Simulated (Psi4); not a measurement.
**M06-2X/def2-SVP run of C3H3BN2 (SMILES CB(C#N)C#N)**

Aim: the vertical singlet–triplet gap of C3H3BN2 at M06-2X/def2-SVP, from 2 runs. The job is set up through a QCSchema input.

The results are computed with Psi4 1.11.

1 further run of the same task is left out (set aside as unsound or not needed).

### 1 The system as given

The species is C3H3BN2 (9 atoms), meant as a singlet with charge 0. SMILES: `CB(C#N)C#N`. Geometry: relaxed at PBE0-D4/def2-TZVP.

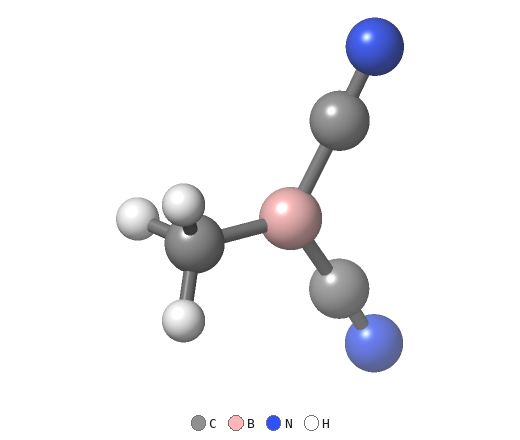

Viewed from a chosen angle; carbon grey, boron pink, nitrogen blue, hydrogen white.

### 2 Energy and forces at M06-2X/def2-SVP

input.json

```json
{
 "schema_name": "qcschema_input",
 "schema_version": 1,
 "molecule": {
  "schema_name": "qcschema_molecule",
  "schema_version": 2,
  "symbols": ["C", "B", "C", "N", "C", "N", "H", "H", "H"],
  "geometry": [-0.74455209, -1.09774191, 1.86175818, 0.30519077, 0.29933262, -0.47432126, 1.56469323, -1.13194595, -2.65336445, 2.50842246, -2.26483676, -4.25623015, 0.04195192, 3.1677479, -0.76817367, -0.17914604, 5.32846075, -0.92709964, -2.70967829, -1.59436193, 1.37987802, 0.22053104, -2.87484035, 2.25652197, -0.84036121, 0.08088028, 3.54890566],
  "molecular_charge": 0,
  "molecular_multiplicity": 1,
  "fix_symmetry": "c1",
  "fix_com": true,
  "fix_orientation": true
 },
 "driver": "gradient",
 "model": {
  "method": "m06-2x",
  "basis": "def2-SVP"
 },
 "keywords": {
  "puream": true,
  "e_convergence": 1e-09,
  "d_convergence": 1e-08,
  "scf_type": "pk",
  "dft_radial_points": 99,
  "dft_spherical_points": 590,
  "scf_properties": ["WIBERG_LOWDIN_INDICES", "LOWDIN_CHARGES", "MAYER_INDICES"]
 }
}
```

Command:

```console
psi4 --qcschema input.json -n 1 --memory 1600MB
```

stdout:

```text
[...]
  Running in c1 symmetry.
[...]
  Nuclear repulsion =  159.292905466644982
[...]
  Multiplicity = 1
[...]
  Nalpha       = 20
  Nbeta        = 20
[...]
    Number of basis functions: 99
[...]
   @RKS iter   1:  -249.97737629648910   -1.03162e+00   6.12291e-03 DIIS/ADIIS
[...]
   @RKS iter  12:  -250.16756610807596   -8.32756e-12   5.30722e-09 DIIS
[...]
    Orbital Energies [Eh]
    ---------------------
    Doubly Occupied:
       1A    -14.798537     2A    -14.798516     3A    -10.598466
       4A    -10.598409     5A    -10.574029     6A     -7.154147
       7A     -1.029415     8A     -1.026126     9A     -0.840130
      10A     -0.715825    11A     -0.616597    12A     -0.512770
      13A     -0.499482    14A     -0.498630    15A     -0.468779
      16A     -0.457007    17A     -0.450958    18A     -0.434496
      19A     -0.427345    20A     -0.421825
[...]
  @RKS Final Energy:  -250.16756610807596
   => Energetics <=
    Nuclear Repulsion Energy =            159.2929054666449815
    One-Electron Energy =                -651.2105645578437816
    Two-Electron Energy =                 258.6239024549988130
    DFT Exchange-Correlation Energy =     -16.8738094718760010
    Empirical Dispersion Energy =           0.0000000000000000
    VV10 Nonlocal Energy =                  0.0000000000000000
    Total Energy =                       -250.1675661080759880
[...]
 Multipole Moments:
 ------------------------------------------------------------------------------------
     Multipole            Electronic (a.u.)      Nuclear  (a.u.)        Total (a.u.)
 ------------------------------------------------------------------------------------
 L = 1.  Multiply by 2.5417464519 to convert [e a0] to [Debye]
 Dipole X            :        -20.1985550           19.6739387           -0.5246163
 Dipole Y            :        -24.8567043           24.1820693           -0.6746351
 Dipole Z            :         41.9414417          -40.8282888            1.1131528
 Magnitude           :                                                    1.4033759
[...]
  -Total Gradient:
     Atom            X                  Y                   Z
    ------   -----------------  -----------------  -----------------
       1        0.000327502619     0.000558164047    -0.000980598954
       2        0.001423004879     0.002222546819    -0.003970239675
       3       -0.000257015211     0.000792721167     0.000577438348
       4       -0.003747177142     0.004332067094     0.006433660785
       5        0.000317237209    -0.000766195708    -0.000190382931
       6        0.000836527985    -0.008673293015     0.000796712628
       7        0.003496273946     0.000544934395     0.001550960338
       8       -0.002405530590     0.003834438344    -0.000653745182
       9        0.000029132191    -0.002834737059    -0.003573180159
[...]
```

Wall time 35 s (1 thread of AMD EPYC 9R45 (Zen 5), shared host); peak memory 0.82 GiB.

### 3 The triplet: a single-point energy at UM06-2X/def2-SVP

job.json

```json
{
 "schema_name": "qcschema_input",
 "schema_version": 1,
 "molecule": {
  "schema_name": "qcschema_molecule",
  "schema_version": 2,
  "symbols": ["C", "B", "C", "N", "C", "N", "H", "H", "H"],
  "geometry": [-0.74455209, -1.09774191, 1.86175818, 0.30519077, 0.29933262, -0.47432126, 1.56469323, -1.13194595, -2.65336445, 2.50842246, -2.26483676, -4.25623015, 0.04195192, 3.1677479, -0.76817367, -0.17914604, 5.32846075, -0.92709964, -2.70967829, -1.59436193, 1.37987802, 0.22053104, -2.87484035, 2.25652197, -0.84036121, 0.08088028, 3.54890566],
  "molecular_charge": 0,
  "molecular_multiplicity": 3,
  "fix_symmetry": "c1"
 },
 "driver": "energy",
 "model": {
  "method": "m06-2x",
  "basis": "def2-SVP"
 },
 "keywords": {
  "reference": "uks",
  "puream": true,
  "e_convergence": 1e-09,
  "d_convergence": 1e-08,
  "scf_type": "pk",
  "dft_radial_points": 99,
  "dft_spherical_points": 590,
  "maxiter": 100,
  "scf_properties": ["DIPOLE", "QUADRUPOLE", "MAYER_INDICES"]
 }
}
```

Command:

```console
psi4 --qcschema job.json -n 1 --memory 1600MB
```

stdout:

```text
[...]
  Running in c1 symmetry.
[...]
  Nuclear repulsion =  159.292905466644982
[...]
  Multiplicity = 3
[...]
  Nalpha       = 21
  Nbeta        = 19
[...]
    Number of basis functions: 99
[...]
   @UKS iter   1:  -249.76727007970638   -8.21515e-01   5.82854e-03 ADIIS/DIIS
[...]
   @UKS iter  39:  -249.97401909752796   -1.25340e-11   8.76797e-09 DIIS
[...]
   @S^2 Observed:                2.029601350E+00
[...]
    Orbital Energies [Eh]
    ---------------------
    Alpha Occupied:
       1A    -14.836390     2A    -14.836332     3A    -10.649442
       4A    -10.649374     5A    -10.540988     6A     -7.084300
       7A     -1.088354     8A     -1.086109     9A     -0.808907
      10A     -0.715794    11A     -0.618901    12A     -0.522190
      13A     -0.513191    14A     -0.510921    15A     -0.510413
      16A     -0.488165    17A     -0.487042    18A     -0.468910
      19A     -0.459382    20A     -0.422456    21A     -0.237672
    Alpha Virtual:
      22A     -0.001965    23A      0.025553    24A      0.047292
      25A      0.095431    26A      0.139231    27A      0.158868
[...]
  @UKS Final Energy:  -249.97401909752796
   => Energetics <=
    Nuclear Repulsion Energy =            159.2929054666449815
    One-Electron Energy =                -650.6941073648607698
    Two-Electron Energy =                 258.2827216535437174
    DFT Exchange-Correlation Energy =     -16.8555388528558865
    Empirical Dispersion Energy =           0.0000000000000000
    VV10 Nonlocal Energy =                  0.0000000000000000
    Total Energy =                       -249.9740190975279575
[...]
 Multipole Moments:
 ------------------------------------------------------------------------------------
     Multipole            Electronic (a.u.)      Nuclear  (a.u.)        Total (a.u.)
 ------------------------------------------------------------------------------------
 L = 1.  Multiply by 2.5417464519 to convert [e a0] to [Debye]
 Dipole X            :          2.1895254           -2.3491844           -0.1596590
 Dipole Y            :          2.8203341           -2.9990612           -0.1787271
 Dipole Z            :         -4.6569671            4.9336551            0.2766880
 Magnitude           :                                                    0.3660473
 L = 2.  Multiply by 1.3450342976 to convert [e a0^2] to [Debye ang]
 Quadrupole XX       :        -87.7500730           61.3205063          -26.4295666
 Quadrupole XY       :         60.6794490          -59.0185189            1.6609300
[...]
```

The result, in JSON:

```text
{
 "driver": "energy",
 "model": {
  "method": "m06-2x",
  "basis": "def2-SVP"
 },
 "success": true,
 "return_result": -249.97401909752796,
 "properties": {
  "calcinfo_nbasis": 99,
  "calcinfo_nmo": 99,
  "calcinfo_nalpha": 21,
  "calcinfo_nbeta": 19,
  "calcinfo_natom": 9,
  "nuclear_repulsion_energy": 159.29290546664498,
  "return_energy": -249.97401909752796,
  "scf_one_electron_energy": -650.6941073648608,
  "scf_two_electron_energy": 258.2827216535437,
  "scf_xc_energy": -16.855538852855886,
  "scf_dipole_moment": [-0.15965901652341286, -0.17872705341759065, 0.2766879937491087],
  "scf_total_energy": -249.97401909752796,
  "scf_iterations": 39
 }
}
```

Wall time 2.3 min (1 thread of AMD EPYC 9R45 (Zen 5), shared host); peak memory 0.83 GiB.

### 4 Results

Level: M06-2X/def2-SVP.

| quantity | value |
| --- | --- |
| singlet: total energy | -250.16757 Eh |
| singlet: dipole moment | 3.57 D |
| singlet: HOMO energy | -11.48 eV |
| singlet: LUMO energy | -2.69 eV |
| singlet: HOMO–LUMO gap | 8.78 eV |
| singlet: largest force on an atom | 0.450 eV/Å |
| triplet: total energy | -249.97402 Eh |
| triplet: dipole moment | 0.93 D |
| triplet: HOMO energy (highest over α and β) | -6.47 eV |
| triplet: ⟨S²⟩ | 2.030 |
| vertical energy of the triplet above the singlet | 5.267 eV |

At this shape the triplet lies 5.27 eV (508 kJ/mol) above the singlet. The largest force (singlet) is 0.45 eV/Å: the shape isn't a stationary point for this species at this level.
